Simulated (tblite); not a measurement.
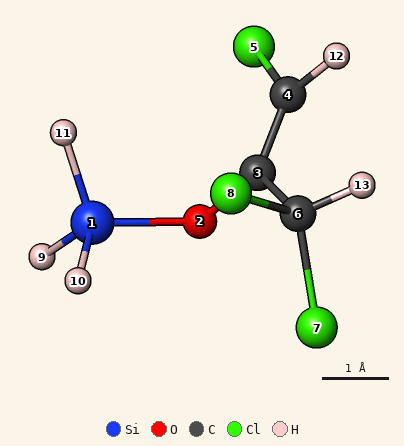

**Figure 1.** The structure as given in the input (ball-and-stick view, seen at a tilt; atoms are numbered from 1 in the order of the input). Bond lengths as drawn: C–C 1.36 to 1.52 Å, C–Cl 1.71 to 1.78 Å, C–H 1.08 to 1.09 Å, C–O 1.38 Å, H–Si 1.48 to 1.49 Å and O–Si 1.68 Å.

Geometry relaxation of C$_{3}$H$_{5}$Cl$_{3}$OSi

C$_{3}$H$_{5}$Cl$_{3}$OSi, computed with GFN2-xTB geometry optimisation, gas phase (tblite 0.8.0).

## What the program printed
```
step      E/eV     max force
  0    -773.93462    1.451
  1    -774.00066    1.005
  2    -774.05571    0.648
  3    -774.07888    0.401
  4    -774.09407    0.368
  5    -774.10967    0.352
  6    -774.13052    0.414
  7    -774.14503    0.300
  8    -774.15349    0.232
  9    -774.15889    0.203
 10    -774.16458    0.220
 11    -774.17154    0.230
 12    -774.17764    0.220
 13    -774.18119    0.122
 14    -774.18314    0.100
 15    -774.18510    0.131
 16    -774.18733    0.159
 17    -774.18929    0.140
 18    -774.19060    0.103
 19    -774.19143    0.075
 20    -774.19209    0.096
 21    -774.19273    0.081
 22    -774.19334    0.058
 23    -774.19388    0.058
 24    -774.19440    0.077
 25    -774.19498    0.095
 26    -774.19558    0.076
 27    -774.19606    0.045
 28    -774.19640    0.040
 29    -774.19640    0.040
 30    -774.19655    0.034
 31    -774.19695    0.033
 32    -774.19707    0.035
 33    -774.19737    0.036
 34    -774.19758    0.053
 35    -774.19784    0.049
 36    -774.19809    0.042
 37    -774.19838    0.042
 38    -774.19871    0.055
 39    -774.19910    0.063
 40    -774.19954    0.068
 41    -774.19995    0.047
 42    -774.20031    0.050
 43    -774.20068    0.065
 44    -774.20114    0.073
 45    -774.20176    0.082
 46    -774.20247    0.094
 47    -774.20314    0.072
 48    -774.20371    0.068
 49    -774.20422    0.066
 50    -774.20479    0.068
 51    -774.20556    0.076
 52    -774.20644    0.071
 53    -774.20723    0.080
 54    -774.20789    0.080
 55    -774.20868    0.076
 56    -774.20983    0.093
 57    -774.21142    0.113
 58    -774.21314    0.132
 59    -774.21421    0.139
 60    -774.21539    0.094
 61    -774.21624    0.079
 62    -774.21761    0.067
 63    -774.21826    0.077
 64    -774.21922    0.078
 65    -774.21984    0.063
 66    -774.22052    0.063
 67    -774.22112    0.051
 68    -774.22161    0.074
 69    -774.22212    0.067
 70    -774.22261    0.061
 71    -774.22339    0.066
 72    -774.22397    0.091
 73    -774.22488    0.095
 74    -774.22563    0.072
 75    -774.22629    0.058
 76    -774.22689    0.067
 77    -774.22774    0.076
 78    -774.22887    0.093
 79    -774.23009    0.092
 80    -774.23110    0.105
 81    -774.23186    0.087
 82    -774.23256    0.062
 83    -774.23319    0.055
 84    -774.23375    0.070
 85    -774.23421    0.069
 86    -774.23462    0.056
 87    -774.23511    0.056
 88    -774.23555    0.048
 89    -774.23584    0.040
 90    -774.23607    0.040
 91    -774.23639    0.048
 92    -774.23685    0.061
 93    -774.23731    0.049
 94    -774.23756    0.032
 95    -774.23770    0.028
 96    -774.23786    0.032
 97    -774.23809    0.046
 98    -774.23840    0.048
 99    -774.23872    0.043
100    -774.23901    0.055
101    -774.23935    0.064
102    -774.23987    0.070
103    -774.24064    0.087
104    -774.24155    0.093
105    -774.24212    0.053
106    -774.24247    0.034
107    -774.24264    0.033
108    -774.24282    0.041
109    -774.24296    0.033
110    -774.24309    0.022
111    -774.24316    0.018
112    -774.24321    0.017
113    -774.24324    0.016
114    -774.24327    0.010
115    -774.24329    0.008
116    -774.24330    0.011
117    -774.24332    0.016
118    -774.24334    0.015
119    -774.24337    0.012
120    -774.24339    0.010
121    -774.24340    0.009
122    -774.24341    0.008
123    -774.24342    0.009
124    -774.24342    0.008
125    -774.24343    0.006
126    -774.24344    0.005
127    -774.24344    0.005
128    -774.24344    0.005
129    -774.24344    0.005
130    -774.24345    0.006
131    -774.24345    0.007
132    -774.24345    0.005
133    -774.24345    0.003
```

## Trajectory as extended XYZ (Å, eV, eV/Å), 12 frames, from step=0 to step=133
```
13
Properties=species:S:1:pos:R:3:forces:R:3 step=0 energy=-773.93462
Si    1.8741   -0.4474    0.7317    0.0830  -0.1850   0.1430
O     0.4905    0.5043    0.8542   -0.0730  -0.8800  -1.1510
C    -0.4897    0.4449   -0.1108    0.0320   1.2950   0.2340
C    -0.5948    1.4168   -1.0567   -0.0420  -0.9330   0.8050
Cl    0.5021    2.7144   -1.2107    0.1610  -0.1220   0.1000
C    -1.5890   -0.6037    0.0159    0.3770   0.5270  -0.0180
Cl   -2.0217   -0.9151    1.7093    0.2130   0.0030   0.0110
Cl   -1.1052   -2.1087   -0.7903    0.1300  -0.1220  -0.0050
H     2.9256    0.0782    1.6343   -0.6460   0.1050  -0.2370
H     1.5399   -1.8395    1.1283   -0.0020   0.4140  -0.1270
H     2.3544   -0.4336   -0.6703   -0.2210   0.0500   0.3080
H    -1.3825    1.4552   -1.7914   -0.0520  -0.2020   0.1010
H    -2.5082   -0.2652   -0.4613    0.0410   0.0510  -0.1630
13
Properties=species:S:1:pos:R:3:forces:R:3 step=12 energy=-774.17764
Si    1.8688   -0.5173    0.6915    0.1010  -0.0390  -0.0320
O     0.5165    0.4091    0.7741   -0.0160   0.0120  -0.0650
C    -0.4980    0.4807   -0.0830   -0.1580   0.0480  -0.0030
C    -0.6085    1.4206   -1.0206    0.0170   0.1310  -0.0760
Cl    0.5695    2.6417   -1.2153    0.0770   0.0370  -0.0410
C    -1.5697   -0.5602    0.0152   -0.1010  -0.1260   0.1490
Cl   -1.9530   -0.8884    1.7215    0.0260  -0.0230  -0.1100
Cl   -1.0016   -2.0604   -0.7781   -0.0370   0.0520   0.0460
H     2.6888    0.2159    1.6368    0.0210   0.0160   0.0480
H     1.5453   -1.8777    1.1169    0.0430   0.0070  -0.0460
H     2.3647   -0.4788   -0.6888   -0.0260  -0.0740   0.1080
H    -1.4342    1.4641   -1.7086   -0.0330   0.0470   0.0190
H    -2.4931   -0.2487   -0.4794    0.0850  -0.0880   0.0030
13
Properties=species:S:1:pos:R:3:forces:R:3 step=24 energy=-774.19440
Si    1.8750   -0.5225    0.6973   -0.0390  -0.0020  -0.0060
O     0.5212    0.4065    0.7258   -0.0160  -0.0240  -0.0230
C    -0.5214    0.4953   -0.0980    0.0030   0.0120  -0.0190
C    -0.6313    1.4535   -1.0210    0.0080   0.0020  -0.0240
Cl    0.6021    2.6179   -1.2463   -0.0040   0.0220  -0.0010
C    -1.5795   -0.5631    0.0211    0.0380   0.0130  -0.0140
Cl   -1.9389   -0.9016    1.7194   -0.0280   0.0100   0.0710
Cl   -0.9724   -2.0523   -0.7580   -0.0010  -0.0280  -0.0430
H     2.6525    0.2335    1.6623    0.0160  -0.0060   0.0080
H     1.5758   -1.8907    1.1102   -0.0170  -0.0030   0.0360
H     2.3946   -0.5359   -0.6673    0.0420   0.0060  -0.0140
H    -1.4739    1.5470   -1.6830   -0.0300   0.0020   0.0310
H    -2.5081   -0.2871   -0.4801    0.0280  -0.0040  -0.0010
13
Properties=species:S:1:pos:R:3:forces:R:3 step=36 energy=-774.19809
Si    1.8794   -0.5331    0.6996    0.0230  -0.0050  -0.0040
O     0.5343    0.4050    0.7017    0.0010  -0.0020   0.0100
C    -0.5166    0.4958   -0.1085   -0.0010  -0.0060  -0.0210
C    -0.6402    1.4618   -1.0216   -0.0190   0.0080  -0.0040
Cl    0.5846    2.6333   -1.2568   -0.0090   0.0110   0.0040
C    -1.5721   -0.5639    0.0165   -0.0080  -0.0310   0.0050
Cl   -1.9363   -0.8914    1.7215    0.0130   0.0090  -0.0240
Cl   -0.9766   -2.0583   -0.7647    0.0220  -0.0030   0.0100
H     2.6525    0.2297    1.6665   -0.0100  -0.0320  -0.0130
H     1.5596   -1.8928    1.1303    0.0030   0.0230   0.0030
H     2.4281   -0.5516   -0.6566    0.0050  -0.0200   0.0340
H    -1.5000    1.5620   -1.6590   -0.0300   0.0080  -0.0140
H    -2.5012   -0.2959   -0.4866    0.0090   0.0390   0.0130
13
Properties=species:S:1:pos:R:3:forces:R:3 step=48 energy=-774.20371
Si    1.8908   -0.5657    0.7135   -0.0430  -0.0010   0.0000
O     0.5847    0.4255    0.6294   -0.0020  -0.0330  -0.0170
C    -0.4967    0.5036   -0.1415    0.0310  -0.0090  -0.0040
C    -0.6852    1.4873   -1.0253   -0.0060   0.0200   0.0210
Cl    0.4787    2.7173   -1.2611    0.0190   0.0120  -0.0260
C    -1.5451   -0.5621    0.0006    0.0440   0.0210  -0.0170
Cl   -1.9000   -0.8680    1.7103   -0.0070   0.0120   0.0130
Cl   -0.9661   -2.0679   -0.7618    0.0310  -0.0220  -0.0270
H     2.6579    0.1933    1.6882   -0.0310  -0.0080  -0.0160
H     1.5132   -1.9006    1.1758   -0.0070   0.0370  -0.0010
H     2.5046   -0.6511   -0.6116   -0.0250  -0.0070   0.0170
H    -1.5711    1.5671   -1.6311    0.0050   0.0280   0.0090
H    -2.4703   -0.2783   -0.5031   -0.0090  -0.0490   0.0470
13
Properties=species:S:1:pos:R:3:forces:R:3 step=60 energy=-774.21539
Si    1.8638   -0.6260    0.7328   -0.0240   0.0250  -0.0190
O     0.6568    0.4543    0.4855   -0.0270   0.0240  -0.0310
C    -0.4729    0.5299   -0.2082   -0.0180   0.0520  -0.0430
C    -0.7477    1.5542   -1.0233    0.0110   0.0460   0.0090
Cl    0.3718    2.8237   -1.2963   -0.0160  -0.0570   0.0340
C    -1.4793   -0.5707   -0.0296    0.0540   0.0060   0.0250
Cl   -1.7659   -0.8345    1.7040   -0.0290  -0.0410   0.0010
Cl   -0.8479   -2.0681   -0.7688   -0.0400   0.0350  -0.0100
H     2.6073    0.1516    1.7099    0.0180   0.0040  -0.0140
H     1.3866   -1.8966    1.2702   -0.0120   0.0020   0.0100
H     2.5432   -0.8320   -0.5455   -0.0170  -0.0310   0.0180
H    -1.6808    1.6617   -1.5487    0.0090  -0.0580   0.0100
H    -2.4394   -0.3471   -0.4998    0.0930  -0.0060   0.0080
13
Properties=species:S:1:pos:R:3:forces:R:3 step=72 energy=-774.22397
Si    1.8417   -0.6545    0.7476   -0.0180   0.0040   0.0170
O     0.7337    0.4924    0.3661   -0.0390  -0.0200   0.0090
C    -0.4404    0.5524   -0.2470   -0.0230  -0.0520   0.0290
C    -0.7961    1.5928   -1.0078    0.0000  -0.0070  -0.0090
Cl    0.2712    2.8945   -1.2955    0.0430   0.0780  -0.0190
C    -1.4133   -0.5713   -0.0479   -0.0120  -0.0280   0.0180
Cl   -1.6908   -0.8464    1.6890    0.0210  -0.0110  -0.0350
Cl   -0.7806   -2.0585   -0.8017   -0.0200   0.0460   0.0010
H     2.5977    0.1408    1.7018    0.0280  -0.0150  -0.0280
H     1.2623   -1.8542    1.3458    0.0120   0.0330   0.0330
H     2.5483   -1.0049   -0.4820   -0.0060  -0.0090  -0.0040
H    -1.7578    1.6739   -1.4820   -0.0120   0.0000  -0.0040
H    -2.3803   -0.3565   -0.5042    0.0280  -0.0190  -0.0080
13
Properties=species:S:1:pos:R:3:forces:R:3 step=84 energy=-774.23375
Si    1.8203   -0.6527    0.7653   -0.0180   0.0250   0.0120
O     0.7279    0.5134    0.3915   -0.0110  -0.0080  -0.0060
C    -0.4429    0.5658   -0.2300    0.0260  -0.0310  -0.0360
C    -0.7962    1.6031   -0.9966   -0.0040   0.0000   0.0060
Cl    0.2604    2.9172   -1.2778    0.0140   0.0340   0.0110
C    -1.3972   -0.5801   -0.0675    0.0040   0.0060  -0.0020
Cl   -1.6582   -0.9338    1.6507   -0.0380  -0.0010   0.0590
Cl   -0.7373   -2.0231   -0.8816    0.0150   0.0180   0.0010
H     2.6902    0.1581    1.5987    0.0070   0.0310   0.0070
H     1.2093   -1.7589    1.4918    0.0290  -0.0430   0.0150
H     2.4428   -1.1159   -0.4706   -0.0190  -0.0310  -0.0330
H    -1.7544    1.6747   -1.4791   -0.0170   0.0050  -0.0120
H    -2.3693   -0.3673   -0.5125    0.0110  -0.0040  -0.0230
13
Properties=species:S:1:pos:R:3:forces:R:3 step=96 energy=-774.23786
Si    1.8149   -0.6556    0.7699    0.0280  -0.0140  -0.0070
O     0.7209    0.5112    0.4060   -0.0010   0.0080   0.0010
C    -0.4434    0.5686   -0.2259   -0.0080  -0.0050  -0.0220
C    -0.7933    1.6095   -0.9898   -0.0080   0.0240   0.0040
Cl    0.2509    2.9404   -1.2483    0.0120  -0.0160   0.0210
C    -1.3949   -0.5810   -0.0781   -0.0090  -0.0140   0.0060
Cl   -1.6834   -0.9449    1.6379   -0.0070   0.0210  -0.0120
Cl   -0.7097   -2.0128   -0.8862    0.0110  -0.0190   0.0120
H     2.7137    0.1846    1.5424    0.0150   0.0050  -0.0060
H     1.2506   -1.7488    1.5554   -0.0210   0.0080   0.0020
H     2.3751   -1.1754   -0.4756   -0.0020   0.0110   0.0000
H    -1.7452    1.6790   -1.4864   -0.0060  -0.0100   0.0140
H    -2.3605   -0.3742   -0.5390   -0.0020   0.0010  -0.0130
13
Properties=species:S:1:pos:R:3:forces:R:3 step=108 energy=-774.24282
Si    1.8193   -0.6722    0.7608    0.0130   0.0050  -0.0040
O     0.7471    0.4983    0.3465    0.0000   0.0080  -0.0040
C    -0.4319    0.5593   -0.2563   -0.0040  -0.0010  -0.0040
C    -0.8175    1.6321   -0.9565    0.0080   0.0060  -0.0040
Cl    0.2027    2.9904   -1.1545    0.0080   0.0130  -0.0080
C    -1.3748   -0.5974   -0.1168   -0.0160   0.0130   0.0350
Cl   -1.7367   -0.8714    1.6073   -0.0120  -0.0200  -0.0220
Cl   -0.6532   -2.0588   -0.8200    0.0030  -0.0230   0.0030
H     2.7577    0.1864    1.4645    0.0030   0.0030  -0.0060
H     1.2307   -1.6887    1.6277   -0.0030  -0.0010  -0.0140
H     2.3520   -1.2709   -0.4613   -0.0040  -0.0030   0.0180
H    -1.7790    1.7074   -1.4330    0.0010   0.0080   0.0090
H    -2.3208   -0.4140   -0.6262    0.0020  -0.0090   0.0010
13
Properties=species:S:1:pos:R:3:forces:R:3 step=120 energy=-774.24339
Si    1.8222   -0.6711    0.7587    0.0010  -0.0010   0.0080
O     0.7510    0.4974    0.3368    0.0020   0.0020   0.0000
C    -0.4323    0.5589   -0.2574    0.0020   0.0020  -0.0030
C    -0.8202    1.6368   -0.9493    0.0040   0.0010  -0.0070
Cl    0.2018    2.9947   -1.1469    0.0010  -0.0030   0.0010
C    -1.3740   -0.5998   -0.1192   -0.0010   0.0020  -0.0020
Cl   -1.7556   -0.8729    1.5994   -0.0040   0.0000   0.0020
Cl   -0.6441   -2.0666   -0.8069   -0.0020   0.0030  -0.0040
H     2.7674    0.1921    1.4479   -0.0040  -0.0020  -0.0040
H     1.2272   -1.6765    1.6338    0.0030   0.0010   0.0030
H     2.3504   -1.2904   -0.4542    0.0030   0.0020  -0.0010
H    -1.7839    1.7190   -1.4198   -0.0040  -0.0030   0.0090
H    -2.3143   -0.4212   -0.6405   -0.0040  -0.0040   0.0000
13
Properties=species:S:1:pos:R:3:forces:R:3 step=133 energy=-774.24345
Si    1.8228   -0.6720    0.7602    0.0000  -0.0010  -0.0030
O     0.7529    0.4955    0.3326    0.0000   0.0010   0.0000
C    -0.4319    0.5588   -0.2584    0.0010   0.0000  -0.0010
C    -0.8208    1.6377   -0.9482   -0.0010  -0.0010   0.0000
Cl    0.2017    2.9946   -1.1495    0.0000  -0.0020   0.0020
C    -1.3742   -0.5996   -0.1211    0.0000   0.0010   0.0000
Cl   -1.7580   -0.8742    1.5971    0.0000  -0.0010  -0.0010
Cl   -0.6431   -2.0651   -0.8101   -0.0020   0.0000   0.0000
H     2.7687    0.1936    1.4447    0.0000   0.0010   0.0020
H     1.2275   -1.6735    1.6398    0.0010   0.0010   0.0000
H     2.3524   -1.2948   -0.4504    0.0000  -0.0010   0.0010
H    -1.7879    1.7212   -1.4116    0.0000   0.0010   0.0000
H    -2.3145   -0.4215   -0.6428    0.0000   0.0010   0.0000
```

This output came from the following input.

## Input
```
{"job": {"xc": "GFN2-xTB", "basis": "xTB", "kind": "relax"}, "charge": 0, "multiplicity": 1}
Si     1.874100    -0.447400     0.731700
O      0.490500     0.504300     0.854200
C     -0.489700     0.444900    -0.110800
C     -0.594800     1.416800    -1.056700
Cl     0.502100     2.714400    -1.210700
C     -1.589000    -0.603700     0.015900
Cl    -2.021700    -0.915100     1.709300
Cl    -1.105200    -2.108700    -0.790300
H      2.925600     0.078200     1.634300
H      1.539900    -1.839500     1.128300
H      2.354400    -0.433600    -0.670300
H     -1.382500     1.455200    -1.791400
H     -2.508200    -0.265200    -0.461300
```

The first line tells a small driver script what to run in tblite; the rest is the geometry in Å.

Launch command:
```bash
OMP_NUM_THREADS=1 python <driver script> task.json out
```

## Summary

- outcome: converged
- total energy: −774.2435 eV
- hardware: 1 CPU thread, shared host
- wall time: 1.1 s
- peak memory: 0.2 GiB

Hardware used: one thread of Intel Xeon 6975P-C. The machine was shared with other jobs.
